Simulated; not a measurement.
# TaAl2O4: one candidate of a structure search, part 2 of 4

Aim: relax a trial structure of TaAl2O4 and see where it ends.

DFT PBE, scalar-relativistic, plane waves, PAW. The steps go on from the part before.

## (4) Coarse relaxation

input.yaml reads:

```yaml
crystal:
  lattice:
    - [5.16779469, 0.0, 0.0]
    - [0.0, 5.16779469, 0.0]
    - [0.0, 0.0, 2.58389734]
  atoms:
    - { symbol: Ta, position: [0.0, 0.0, 0.0] }
    - { symbol: Al, position: [0.0, 0.5, 0.0] }
    - { symbol: Al, position: [0.5, 0.0, 0.0] }
    - { symbol: O, position: [0.25, 0.75, 0.5] }
    - { symbol: O, position: [0.25, 0.25, 0.5] }
    - { symbol: O, position: [0.75, 0.75, 0.5] }
    - { symbol: O, position: [0.75, 0.25, 0.5] }
basis:
  ecutwfc: 420
kpoints:
  mp_grid: { grid: [4, 4, 6] }
hamiltonian:
  xc: pbe
scf:
  occupations: { method: gaussian, width: 0.1 }
  lower_state_search: "off"
output:
  forces: true
  stress: true
  eigenvalues: true
relax:
  adjacent_minimum: "off"
  f_tol: 0.04
  max_steps: 70
  cell: { stress_tol: 0.4 }
```

Launch:

```bash
dft run input.yaml --threads 1 --pin off --max-ram 2048MiB --backend cpu --events-out ev --progress --plain --runs-dir out
```

The program printed:

```text
Warning: RAYON_NUM_THREADS=1 ignored (pool sized by the plan → 1); use --threads N
Engine: dft, aarch64-unknown-linux-gnu
Pseudopotentials: kind: paw
Pseudopotential: Ta, paw, valence charge 13, recommended cutoff 420 eV (normal), Ta.paw
Pseudopotential: Al, paw, valence charge 3, recommended cutoff 420 eV (normal), Al.paw
Pseudopotential: O, paw, valence charge 6, recommended cutoff 420 eV (normal), O.paw
Functional definition: PBE
  parameter kappa = 0.804
  parameter beta = 0.06672455060314922
  exchange = pbe_x(kappa = kappa, mu = beta*pi^2/3)
  correlation = pbe_c(beta = beta)
Crystal: 7 atoms, lattice volume = 69.006 Å³
Basis set: ecut = 420 eV, 1369 PW (Γ), exchange–correlation on 72×72×36 points (8 copies of the dense FFT grid, shifted against one another)
Bands: 29, of which v1, the nominal top of the filled ones, is band 22 counted from 1 (21 counted from 0)
Symmetry: 16 space group operations
Space group: P4/mmm (ITA 123), of the structure as read, at distance tolerance 4.1e-5 Å
k-points: 24 of 96
Non-local potential: Ta, projectors of the file, l = 0: 3, l = 1: 2, l = 2: 2, l = 3: 1
Non-local potential: Al, projectors of the file, l = 0: 2, l = 1: 2, l = 2: 1
Non-local potential: O, projectors of the file, l = 0: 2, l = 1: 2, l = 2: 1
PAW form: soft (Blöchl's): semilocal exchange-correlation on the pseudo side does not see the compensation charge
PAW one-centre angular grid: Ta, 590 points (default); XC on 64 Gauss nodes
PAW one-centre angular grid: Al, 110 points (default); XC on 64 Gauss nodes
PAW one-centre angular grid: O, 110 points (default); XC on 64 Gauss nodes
Initial density: superposition of atomic densities (neutral atoms: chi_scale 0, normalization atom), corrected by the library's trained network
Initial wavefunctions: pseudopotential atomic-orbital guess
Functional: x = pbe(κ = 0.804, μ = 0.2195149727645171), c = pbe(β = 0.06672455060314922)
SCF iter   1: F=—  HF=-13276.779362 eV  |F-HF|=—  |Δ(HF+E_count)|=         —  Δρ=1.48e-2  dr2=1.39e-1  ethr=1.77e-3  ⟨swp⟩=6.7  Hψ=3377  notcnv=0
preconditioner: auto → LDOS  [metal: Δε(μ)=0.080 eV  Ē_g=12.659 eV  σ=0.100 eV  W_gap=0.42  n_scr=14 (ndim 8)  ℏωp=26.4 eV  f_vac=0.035  D(μ)=1.90/eV (n_scr^D=8)  β→1.0]
SCF iter   2: F=—  HF=-13276.756041 eV  |F-HF|=—  |Δ(HF+E_count)|=   2.33e-2  Δρ=4.50e-3  dr2=2.11e-2  ethr=3.22e-4  ⟨swp⟩=2.0  Hψ=1333  notcnv=0  defer=41
SCF iter   3: F=—  HF=-13276.750840 eV  |F-HF|=—  |Δ(HF+E_count)|=   5.20e-3  Δρ=1.36e-3  dr2=3.33e-3  ethr=4.90e-5  ⟨swp⟩=2.0  Hψ=1048  notcnv=0  defer=41
SCF iter   4: F=—  HF=-13276.749948 eV  |F-HF|=—  |Δ(HF+E_count)|=   8.92e-4  Δρ=4.16e-4  dr2=2.81e-4  ethr=7.73e-6  ⟨swp⟩=2.0  Hψ=936  notcnv=0  defer=41
SCF iter   5: F=—  HF=-13276.749887 eV  |F-HF|=—  |Δ(HF+E_count)|=   6.05e-5  Δρ=1.21e-4  dr2=1.29e-5  ethr=6.53e-7  ⟨swp⟩=2.0  Hψ=986  notcnv=0  defer=41
SCF iter   6: F=—  HF=-13276.749520 eV  |F-HF|=—  |Δ(HF+E_count)|=   3.67e-4  Δρ=4.33e-5  dr2=7.20e-7  ethr=3.00e-8  ⟨swp⟩=2.0  Hψ=1066  notcnv=0  defer=38
SCF iter   7: F=-13276.749520 eV  HF=-13276.749520 eV  |F-HF|=2.14e-8  |Δ(HF+E_count)|=   1.39e-7  Δρ=8.19e-6  dr2=4.12e-8  ethr=2.33e-10  ⟨swp⟩=10.5  Hψ=3537  notcnv=0
SCF 1 converged in 7 iterations: F = -13276.749520 eV  dr2 = 4.12e-8
relax step   1: F+E_penalty+E_count = -13276.74951965 eV  Δ(F+E_penalty+E_count) = +0.000e0 eV  max|allowed force component| = 9.783e-1 eV/Å  Δτ_max = 0.0000 Å  P = +9.294 GPa  Ω = 69.006 Å³  (7 SCF iters, dr2 threshold 1.00e-7 eV, accepted)
Crystal: 7 atoms, lattice volume = 72.473 Å³
Basis set: ecut = 420 eV, 1425 PW (Γ), exchange–correlation on 72×72×36 points (8 copies of the dense FFT grid, shifted against one another)
Initial density: handed on by an earlier stage of this run
Initial wavefunctions: those handed on with the density
iter 1 solved again at ethr=8.41e-4 eV; its pass at ethr=3.10e-3 eV (dr2=3.62e-1 eV) is discarded
SCF iter   1: F=—  HF=-13277.218522 eV  |F-HF|=—  |Δ(HF+E_count)|=         —  Δρ=1.92e-2  dr2=3.62e-1  ethr=8.41e-4  ⟨swp⟩=1.0  Hψ=4182  notcnv=0
preconditioner: auto → LDOS  [metal: Δε(μ)=0.026 eV  Ē_g=12.730 eV  σ=0.100 eV  W_gap=0.15  n_scr=14 (ndim 8)  ℏωp=25.8 eV  f_vac=0.055  D(μ)=2.23/eV (n_scr^D=10)  β→1.0]
SCF iter   2: F=—  HF=-13277.156204 eV  |F-HF|=—  |Δ(HF+E_count)|=   6.23e-2  Δρ=9.34e-3  dr2=4.59e-2  ethr=8.41e-4  ⟨swp⟩=2.0  Hψ=1168  notcnv=0
SCF iter   3: F=—  HF=-13277.143908 eV  |F-HF|=—  |Δ(HF+E_count)|=   1.23e-2  Δρ=3.69e-3  dr2=1.18e-2  ethr=1.07e-4  ⟨swp⟩=2.0  Hψ=1202  notcnv=0  defer=1
SCF iter   4: F=—  HF=-13277.142586 eV  |F-HF|=—  |Δ(HF+E_count)|=   1.32e-3  Δρ=1.50e-3  dr2=2.73e-3  ethr=2.75e-5  ⟨swp⟩=2.3  Hψ=984  notcnv=0  defer=1
SCF iter   5: F=—  HF=-13277.141998 eV  |F-HF|=—  |Δ(HF+E_count)|=   5.87e-4  Δρ=4.24e-4  dr2=1.80e-4  ethr=6.35e-6  ⟨swp⟩=2.2  Hψ=873  notcnv=0  defer=1
SCF iter   6: F=—  HF=-13277.142166 eV  |F-HF|=—  |Δ(HF+E_count)|=   1.67e-4  Δρ=4.73e-5  dr2=3.21e-6  ethr=4.18e-7  ⟨swp⟩=2.1  Hψ=976  notcnv=0  defer=1
SCF iter   7: F=-13277.142165 eV  HF=-13277.142165 eV  |F-HF|=7.25e-9  |Δ(HF+E_count)|=   5.04e-7  Δρ=7.32e-6  dr2=2.46e-8  ethr=1.63e-9  ⟨swp⟩=9.2  Hψ=3574  notcnv=0
SCF 2 converged in 7 iterations: F = -13277.142165 eV  dr2 = 2.46e-8
relax step   2: F+E_penalty+E_count = -13277.14216512 eV  Δ(F+E_penalty+E_count) = -3.926e-1 eV  max|allowed force component| = 3.185e-1 eV/Å  Δτ_max = 0.0964 Å  P = +5.299 GPa  Ω = 72.473 Å³  energy of the carried Pulay correction = -1.543e-2 eV  (7 SCF iters, dr2 threshold 7.00e-7 eV, accepted)
Crystal: 7 atoms, lattice volume = 73.514 Å³
Basis set: ecut = 420 eV, 1441 PW (Γ), exchange–correlation on 72×72×36 points (8 copies of the dense FFT grid, shifted against one another)
iter 1 solved again at ethr=4.90e-5 eV; its pass at ethr=3.10e-3 eV (dr2=2.11e-2 eV) is discarded
SCF iter   1: F=—  HF=-13277.204266 eV  |F-HF|=—  |Δ(HF+E_count)|=         —  Δρ=5.29e-3  dr2=2.01e-2  ethr=4.90e-5  ⟨swp⟩=1.8  Hψ=3587  notcnv=0
preconditioner: auto → LDOS  [insulator: Δε(μ)=0.153 eV  Ē_g=12.491 eV  σ=0.100 eV  W_gap=0.52  n_scr=14 (ndim 8)  ℏωp=25.6 eV  f_vac=0.051  D(μ)=1.46/eV (n_scr^D=8)  ε∞_Penn≈5.2  β→1.0]
SCF iter   2: F=—  HF=-13277.199917 eV  |F-HF|=—  |Δ(HF+E_count)|=   4.35e-3  Δρ=3.09e-3  dr2=5.53e-3  ethr=4.67e-5  ⟨swp⟩=2.4  Hψ=1220  notcnv=0
SCF iter   3: F=—  HF=-13277.198562 eV  |F-HF|=—  |Δ(HF+E_count)|=   1.36e-3  Δρ=1.18e-3  dr2=5.84e-4  ethr=1.29e-5  ⟨swp⟩=2.0  Hψ=1087  notcnv=0
SCF iter   4: F=—  HF=-13277.198582 eV  |F-HF|=—  |Δ(HF+E_count)|=   2.08e-5  Δρ=2.85e-4  dr2=5.11e-5  ethr=1.36e-6  ⟨swp⟩=2.0  Hψ=1000  notcnv=0
SCF iter   5: F=—  HF=-13277.198580 eV  |F-HF|=—  |Δ(HF+E_count)|=   2.40e-6  Δρ=8.12e-5  dr2=4.01e-6  ethr=1.19e-7  ⟨swp⟩=2.5  Hψ=1043  notcnv=0
SCF iter   6: F=-13277.198579 eV  HF=-13277.198579 eV  |F-HF|=2.31e-7  |Δ(HF+E_count)|=   6.71e-7  Δρ=1.36e-5  dr2=2.83e-7  ethr=1.63e-9  ⟨swp⟩=7.3  Hψ=3499  notcnv=0
SCF 3 converged in 6 iterations: F = -13277.198579 eV  dr2 = 2.83e-7
relax step   3: F+E_penalty+E_count = -13277.19857903 eV  Δ(F+E_penalty+E_count) = -5.641e-2 eV  max|allowed force component| = 5.614e-2 eV/Å  Δτ_max = 0.0052 Å  P = +2.032 GPa  Ω = 73.514 Å³  energy of the carried Pulay correction = -1.991e-2 eV  (6 SCF iters, dr2 threshold 7.00e-7 eV, accepted)
[... 11 lines left out ...]
relax step   4: F+E_penalty+E_count = -13277.20112122 eV  Δ(F+E_penalty+E_count) = -2.542e-3 eV  max|allowed force component| = 2.798e-3 eV/Å  Δτ_max = 0.0028 Å  P = +0.333 GPa  Ω = 74.252 Å³  energy of the carried Pulay correction = -2.305e-2 eV  (6 SCF iters, dr2 threshold 7.00e-7 eV, accepted)
[... 8 lines left out ...]
relax step   5: F+E_penalty+E_count = -13277.20067717 eV  Δ(F+E_penalty+E_count) = +4.440e-4 eV  max|allowed force component| = 3.325e-3 eV/Å  Δτ_max = 0.0002 Å  P = -0.058 GPa  Ω = 74.398 Å³  energy of the carried Pulay correction = -2.367e-2 eV  (4 SCF iters, dr2 threshold 7.00e-7 eV, accepted)
[... 9 lines left out ...]
relax step   6: F+E_penalty+E_count = -13277.23791583 eV  Δ(F+E_penalty+E_count) = -3.724e-2 eV  max|allowed force component| = 2.165e-3 eV/Å  Δτ_max = 0.0000 Å  P = +0.726 GPa  Ω = 74.398 Å³  stress off target by 9.05e-1 GPa  SCF on the basis re-selected at this cell (its energy is not comparable with the rows above)  (5 SCF iters)
[... 10 lines left out ...]
relax step   7: F+E_penalty+E_count = -13277.23732287 eV  Δ(F+E_penalty+E_count) = +5.930e-4 eV  max|allowed force component| = 7.814e-5 eV/Å  Δτ_max = 0.0025 Å  P = +0.096 GPa  Ω = 74.743 Å³  energy of the carried Pulay correction = -1.487e-3 eV  (5 SCF iters, dr2 threshold 7.00e-7 eV, accepted)
Basis set: ecut = 420 eV, 1465 PW (Γ), exchange–correlation on 72×72×40 points (8 copies of the dense FFT grid, shifted against one another)
iter 1 solved again at ethr=3.79e-8 eV; its pass at ethr=3.10e-3 eV (dr2=1.63e-5 eV) is discarded
SCF iter   1: F=—  HF=-13277.238848 eV  |F-HF|=—  |Δ(HF+E_count)|=         —  Δρ=8.87e-5  dr2=5.66e-7  ethr=3.79e-8  ⟨swp⟩=4.2  Hψ=5611  notcnv=0
preconditioner: auto → LDOS  [insulator: Δε(μ)=0.146 eV  Ē_g=12.348 eV  σ=0.100 eV  W_gap=0.57  n_scr=14 (ndim 8)  ℏωp=25.4 eV  f_vac=0.052  D(μ)=1.70/eV (n_scr^D=8)  ε∞_Penn≈5.2  β→1.0]
SCF iter   2: F=—  HF=-13277.238991 eV  |F-HF|=—  |Δ(HF+E_count)|=   1.42e-4  Δρ=2.11e-5  dr2=1.98e-7  ethr=1.32e-9  ⟨swp⟩=2.1  Hψ=1144  notcnv=0
SCF iter   3: F=—  HF=-13277.238991 eV  |F-HF|=—  |Δ(HF+E_count)|=   8.76e-8  Δρ=6.06e-6  dr2=2.35e-8  ethr=4.60e-10  ⟨swp⟩=2.0  Hψ=1077  notcnv=0
SCF iter   4: F=-13277.238991 eV  HF=-13277.238991 eV  |F-HF|=1.79e-9  |Δ(HF+E_count)|=   4.15e-8  Δρ=1.64e-6  dr2=1.56e-9  ethr=1.04e-11  ⟨swp⟩=4.6  Hψ=3224  notcnv=0
SCF 8 converged in 4 iterations: F = -13277.238991 eV  dr2 = 1.56e-9
relax step   8: F+E_penalty+E_count = -13277.23899073 eV  Δ(F+E_penalty+E_count) = -1.668e-3 eV  max|allowed force component| = 2.184e-4 eV/Å  Δτ_max = 0.0000 Å  P = +0.108 GPa  Ω = 74.743 Å³  stress off target by 1.47e-1 GPa  SCF on the basis re-selected at this cell (its energy is not comparable with the rows above)  (4 SCF iters)
basis re-selected at this cell: Δ(F+E_penalty+E_count) = -1.668e-3 eV, ΔP = +0.012 GPa vs the last step (what re-selecting the basis moved, of the pressure what is left beyond the Pulay correction that the steps carried, after the strain that the cell walked since its last selection, with what the two solves' SCF thresholds leave and, on support functions, any second-order correction that the steps lacked; it is no measure of the basis error at this ecutwfc). The dense FFT grid was sized anew with the basis: this SCF ran on 36×36×20 points, the steps before it on 36×36×18, so part of this shift can come from that change (see relax.cell in the input reference). This SCF's stress stands 1.47e-1 GPa from its target on what of the cell is left free (relax.cell.stress_tol is 4.00e-1 GPa) and its largest allowed force component is 2.18e-4 eV/Å (relax.f_tol is 4.00e-2 eV/Å): within both
SCF converged after 4 iterations
Free energy (F): -13277.238991 eV
Harris-Foulkes:  -13277.238991 eV  (|F-HF|=1.79e-9)
Internal energy: -13277.230507 eV  (E = F + TS)
E sigma→0 (E₀):  -13277.234749 eV
Entropy (-TS):   -0.008484 eV (-1.212 meV/atom)
Fermi energy:    12.544894 eV
--- Per-component energies (eV) ---
  E_band       = -137.403993
  E_kinetic    = 1119.680688
  E_local      = -2708.306128  (includes V_loc(G=0)·N_el)
  E_nonlocal   = 225.563220
  E_hartree    = 1065.233194
  E_xc         = -596.374075
  E_vxc        = -643.345141  (∫ρ·V_xc dr)
  E_paw        = -9961.771968  (= ΣΔE_a)
  E_vpaw       = -261.472468  (= ΣTr[D̂ρ^β])
  E_aug_tail   = 0.009475  (compensation charges beyond the density's cutoff)
  E_ewald      = -2421.264914
  E_smearing   = -0.008484  (= −TS)
  E_closure    = -0.000000  (closes the sum)
  Σ components = -13277.238991   (vs F -13277.238991, Δ=0.00e0)
--- Forces (eV/Å), atoms counted from 1 ---
  atom   1  Ta     0.00000000     0.00000000     0.00000000
  atom   2  Al     0.00000000     0.00000000     0.00000000
  atom   3  Al     0.00000000     0.00000000     0.00000000
  atom   4  O      0.00021839    -0.00021839     0.00000000
  atom   5  O      0.00021839     0.00021839     0.00000000
  atom   6  O     -0.00021839    -0.00021839     0.00000000
  atom   7  O     -0.00021839     0.00021839     0.00000000
  max |Σ_I F_I| component: 7.81e-18 eV/Å
--- Stress (GPa, compression-positive) ---
        0.146641       0.000000       0.000000
        0.000000       0.146641       0.000000
        0.000000       0.000000       0.029811
  P = ⅓ Tr σ = 0.1077 GPa (1.077 kbar)
--- Band table (eV; the first three rows and the last of 24) ---
  k-point 0: bands = ["-56.4920", "-23.2754", "-23.2754", "-22.4861", "-9.4760", "-7.7779", "-7.7779", "-7.4040", "0.9137", "3.5655", "4.8687", "4.8687", "7.4723", "7.4723", "7.8435", "8.1850", "8.3983", "8.4016", "8.4016", "8.5139", "8.7838", "10.7035", "12.5631", "15.4327", "15.4978", "15.8146", "15.8146", "16.4006", "16.6614"]
  k-point 1: bands = ["-56.4650", "-23.2142", "-23.2142", "-22.8853", "-9.1266", "-7.7447", "-7.7447", "-7.2091", "1.3553", "4.2536", "4.8185", "4.8185", "5.5637", "6.6557", "6.6557", "7.2819", "8.4776", "8.4776", "8.6412", "8.6648", "10.1517", "11.6522", "11.9760", "15.1737", "15.6025", "15.6025", "16.2013", "17.2124", "17.2819"]
  k-point 2: bands = ["-56.4108", "-23.6203", "-23.0888", "-23.0888", "-8.3815", "-7.6910", "-7.6910", "-6.7770", "2.5232", "3.1342", "4.6221", "4.6221", "5.4120", "5.5891", "5.7119", "5.7119", "8.2016", "8.2016", "8.9083", "9.0761", "9.8116", "11.9610", "14.2404", "15.6824", "15.7151", "15.7151", "16.6860", "17.2399", "17.3851"]
  k-point 23: bands = ["-56.3835", "-23.9609", "-23.0271", "-23.0271", "-7.7811", "-7.7811", "-7.4443", "-7.0080", "3.2738", "3.8801", "4.3807", "4.3807", "5.4240", "5.4240", "5.9034", "6.2362", "6.2362", "7.3613", "7.5445", "7.8232", "10.1030", "13.5098", "13.5098", "15.2499", "15.8666", "16.2371", "16.2371", "16.8286", "16.8286"]
--- Relaxed structure (6 steps of the walk, 6 accepted, 2 SCFs on fresh bases) ---
  F+E_penalty+E_count = -13277.23899073 eV   max|allowed force component| = 2.184e-4 eV/Å   (the final SCF, on the basis selected at the relaxed cell)
  cell:  # Å, volume = 74.7432 Å³
    - [5.264280492750681, -9.251106276650703e-34, 0.0]
    - [-1.2890885795332948e-33, 5.264280492750681, 0.0]
    - [0.0, 0.0, 2.6970800784214175]
  atoms:
    - { symbol: Ta, position: [4.068617099992952e-19, -3.7164531889438323e-19, 0.0] }
    - { symbol: Al, position: [4.06861709999295e-19, 0.49999999999999994, 0.0] }
    - { symbol: Al, position: [0.49999999999999994, -3.7164531889438323e-19, 0.0] }
    - { symbol: O, position: [0.23675282425075034, 0.7632471757492494, 0.49999999999999994] }
    - { symbol: O, position: [0.23675282425075034, 0.23675282425075034, 0.49999999999999994] }
    - { symbol: O, position: [0.7632471757492494, 0.7632471757492494, 0.49999999999999994] }
    - { symbol: O, position: [0.7632471757492494, 0.23675282425075034, 0.49999999999999994] }
```

It took 27 s on 1 thread of Arm Neoverse V1, shared host; peak memory 0.36 GiB.

Relaxation path:

```csv
step,energy from step 1 (eV/cell),largest force component (eV/Å),pressure (GPa),volume (Å³)
1,0.0000,0.9783,9.29,69.01
2,-0.3926,0.3185,5.30,72.47
3,-0.4491,0.0561,2.03,73.51
4,-0.4516,0.0028,0.33,74.25
5,-0.4512,0.0033,-0.06,74.40
6,-0.4884,0.0022,0.73,74.40
7,-0.4878,0.0001,0.10,74.74
8,-0.4895,0.0002,0.11,74.74
```

Step 1 is the start. Steps 6, 8 each repeat the geometry before them on a plane-wave basis chosen anew, so the energy can jump there without any move.

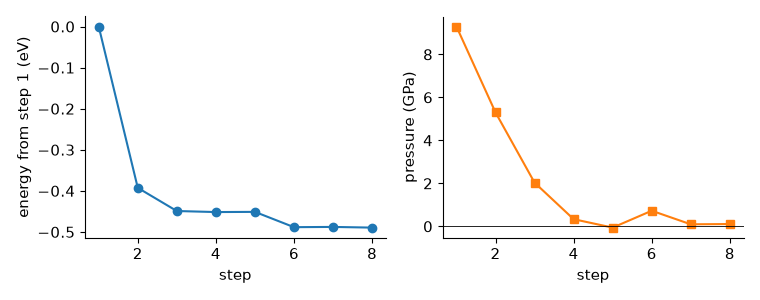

Energy and pressure along the relaxation.

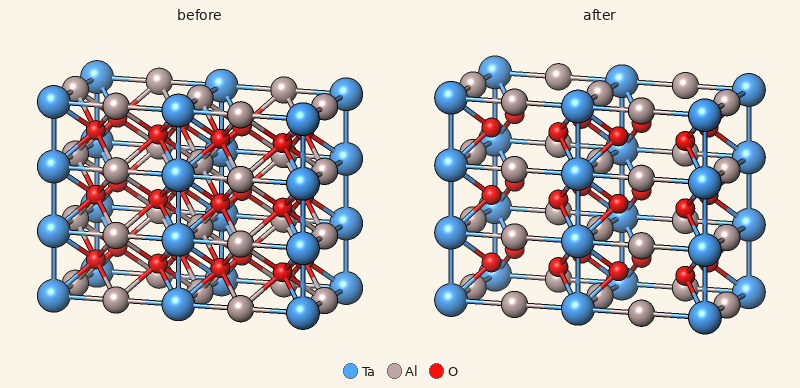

The structure before (left) and after (right) the relaxation, drawn at the same scale.

|  | before | after | change |
| --- | --- | --- | --- |
| a (Å) | 5.168 | 5.264 | +1.9 % |
| b (Å) | 5.168 | 5.264 | +1.9 % |
| c (Å) | 2.584 | 2.697 | +4.4 % |
| volume (Å³/atom) | 9.86 | 10.68 | +8.3 % |
| shortest distance (Å) | 2.238 | 2.219 | -0.8 % |
| space group (0.01 Å) | P4/mmm | P4/mmm | same |

Forces and stress were held to the start's 16 operations: a distortion of lower symmetry was not tested.

## (5) Spin check on a coarse mesh

input.yaml reads:

```yaml
crystal:
  lattice:
    - [5.2642804928, 0.0, 0.0]
    - [0.0, 5.2642804928, 0.0]
    - [0.0, 0.0, 2.6970800784]
  atoms:
    - { symbol: Ta, position: [0.0, 0.0, 0.0], spin: 1.0 }
    - { symbol: Al, position: [0.0, 0.5, 0.0] }
    - { symbol: Al, position: [0.5, 0.0, 0.0] }
    - { symbol: O, position: [0.2367528243, 0.7632471757, 0.5] }
    - { symbol: O, position: [0.2367528243, 0.2367528243, 0.5] }
    - { symbol: O, position: [0.7632471757, 0.7632471757, 0.5] }
    - { symbol: O, position: [0.7632471757, 0.2367528243, 0.5] }
basis:
  ecutwfc: 420
kpoints:
  mp_grid: { grid: [4, 4, 6] }
hamiltonian:
  xc: pbe
scf:
  occupations: { method: gaussian, width: 0.1 }
  lower_state_search: "off"
output:
  forces: true
  stress: true
  eigenvalues: true
  populations: true
magnetization:
  spin_polarized: true
```

Launch:

```bash
dft run input.yaml --threads 1 --pin off --max-ram 2048MiB --backend cpu --events-out ev --progress --plain --runs-dir out
```

The program printed, cut to the lines that bear on the results:

```text
[...]
SCF converged after 16 iterations
Magnetization: -0.0000 μB (21.5000 up, 21.5000 down)
Absolute magnetization: 0.0000 μB (∫|ρ↑−ρ↓|, with the PAW one-centre terms)
Spin contamination: 0.0000 ħ² per cell (⟨S²⟩ above its minimum at these occupations)
[...]
Free energy (F): -13277.238991 eV
[...]
E sigma→0 (E₀):  -13277.234749 eV
Entropy (-TS):   -0.008483 eV (-1.212 meV/atom)
Fermi energy:    12.544895 eV
[...]
        0.000000       0.000000       0.029857
  P = ⅓ Tr σ = 0.1077 GPa (1.077 kbar)
--- Band table (eV; the first three rows and the last of 48) ---
[...]
--- Löwdin populations: 7 sites ---
  site symbol       q [e]    m [muB]
     0     Ta     12.1386    -0.0000
     1     Al      2.0192    -0.0000
     2     Al      2.0192    -0.0000
     3      O      6.6274     0.0000
     4      O      6.6274     0.0000
     5      O      6.6274     0.0000
     6      O      6.6274     0.0000
  spilling = 0.007290 (of n_electrons = 43.000000)
```

Run time: 14 s. Hardware: 1 thread of Arm Neoverse V1, shared host; peak memory 0.37 GiB.

Site by site:

| atom | Löwdin electrons |
| --- | --- |
| Ta1 | 12.14 |
| Al2 | 2.02 |
| Al3 | 2.02 |
| O4 | 6.63 |
| O5 | 6.63 |
| O6 | 6.63 |
| O7 | 6.63 |

The Löwdin counts miss 0.31 of the 43 electrons, which the atomic orbitals do not span, so they are no charges.

The same cell is solved with trial moments on Ta. The largest site moment that stays is 0.00 μB and the cell's total 0.00 μB. The workflow keeps spin only above 0.25 μB on a site, so the next run goes without spin.

[end of part 2 of 4]
